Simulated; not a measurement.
**CH$_{4}$FNOSi (SMILES O[SiH2]N=CF): density, localisation and related maps**

Input

```
crystal:
  periodic: [false, false, false]
  atoms:
    - {symbol: O, position_ang: [-1.008232, 1.163570, 1.481955]}
    - {symbol: Si, position_ang: [-0.245830, -0.176827, 0.934713]}
    - {symbol: N, position_ang: [-0.220744, -0.160660, -0.797651]}
    - {symbol: C, position_ang: [0.777136, -0.209262, -1.521695]}
    - {symbol: F, position_ang: [0.674086, -0.177891, -2.853446]}
    - {symbol: H, position_ang: [-1.885693, 1.346622, 1.142162]}
    - {symbol: H, position_ang: [1.114714, -0.128183, 1.527089]}
    - {symbol: H, position_ang: [-0.951377, -1.423502, 1.317478]}
    - {symbol: H, position_ang: [1.834539, -0.280069, -1.247705]}
basis:
  gaussian: {orbitals: def2-TZVPP}
hamiltonian: {xc: pbe0, dispersion: d4}
output: {orbitals: {seedname: orbitals}}
```

Run with:

```sh
dft run in.yaml --threads 2 --pin off --events-out ev --progress --plain --max-ram 4352MiB
```

Geometry: PBE0-D4/def2-TZVP.

Level of theory: RKS PBE0-D4/def2-TZVPP.

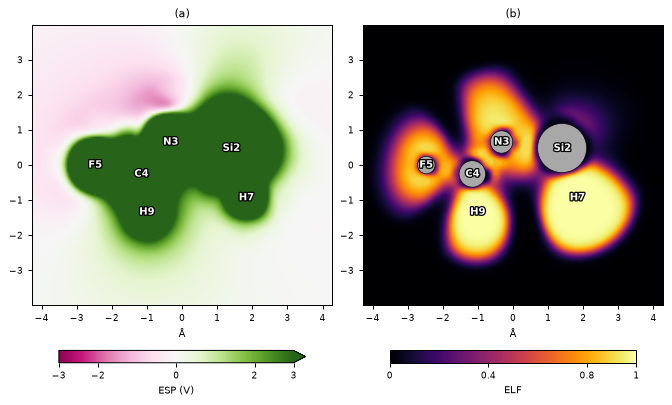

Figure 1. (a) molecular electrostatic potential; (b) electron localisation function on the plane of atoms F5, C4 and H9. Grey discs cover the atomic cores in the ELF map.

### Interpret the plot.

Atoms in the plane: Si, N, C, F and H. C–N (1.23 Å): the ELF peaks at about 0.90 between the atoms; a multiple bond. C–F (1.34 Å): the ELF peaks at about 0.85 between the atoms: a shared but strongly polarised pair. Si–N (1.73 Å): the ELF peaks at about 0.90 between the atoms; a polar covalent bond. C–H (1.09 Å): the ELF climbs to about 1 towards the hydrogen, as it does in any bond to H: a covalent bond by its length. Si–H (1.48 Å): the ELF climbs to about 1 towards the hydrogen. The ELF also peaks beside F5 and N3, away from the bonds: lone-pair regions. In this plane, outside the dense part of the molecule, the potential is most negative (−1.7 V) near N3.

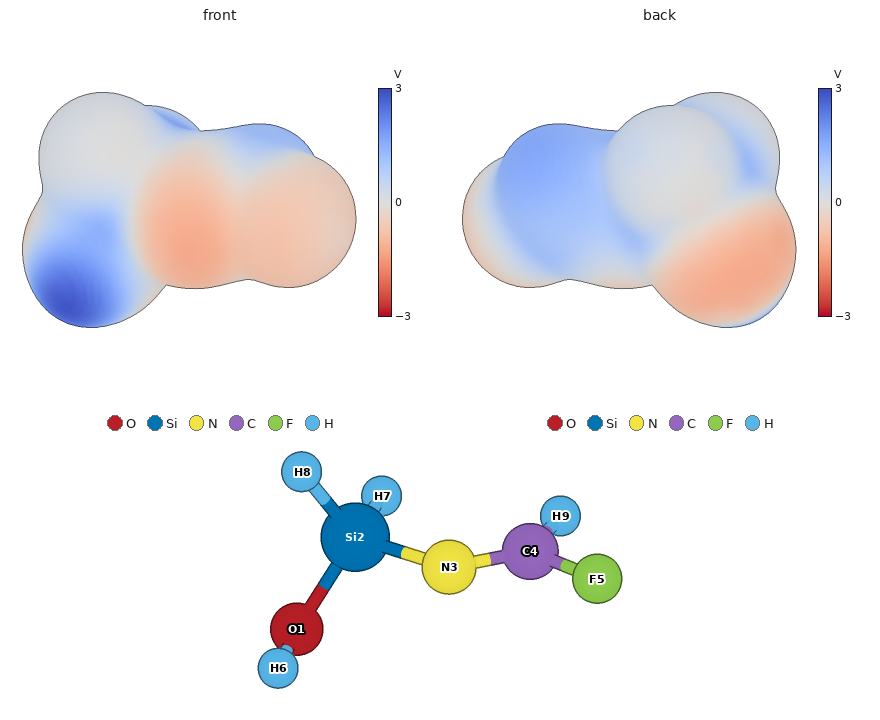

Figure 2. The molecular electrostatic potential painted on the density surface at 0.002 e/bohr³, seen from the front and from behind; the colour scale runs from red (negative) to blue (positive). The bare structure is drawn below in the same view.

### Which sites attract a positive test charge, and which a negative one?

A positive charge is drawn to the negative regions and a negative charge to the positive ones. The most negative region (about −1.2 V, or −28 kcal/mol for a unit charge) lies over O1 and N3, the most positive (about +2.7 V, or +62 kcal/mol for a unit charge) over H6.

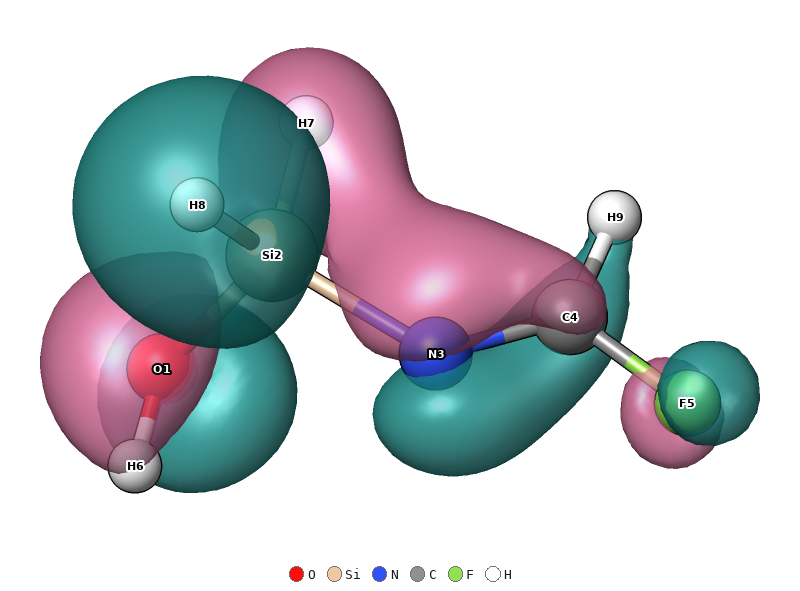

Figure 3. The HOMO−1 at ±0.1 Å⁻³ᐟ² (teal and pink are the two phases), seen across its widest extent.

### Describe this orbital and give its energy.

It lies mainly on O1 (about 25 %), H8 (about 25 %), Si2 (about 20 %) and N3 (about 10 %). Its energy is −9.07 eV.

The PBE0-D4/def2-TZVPP single point behind this (9 atoms in its input) needed 3.7 s of wall time on 2 threads of Arm Neoverse V1. The host was shared, and the program was a development build.
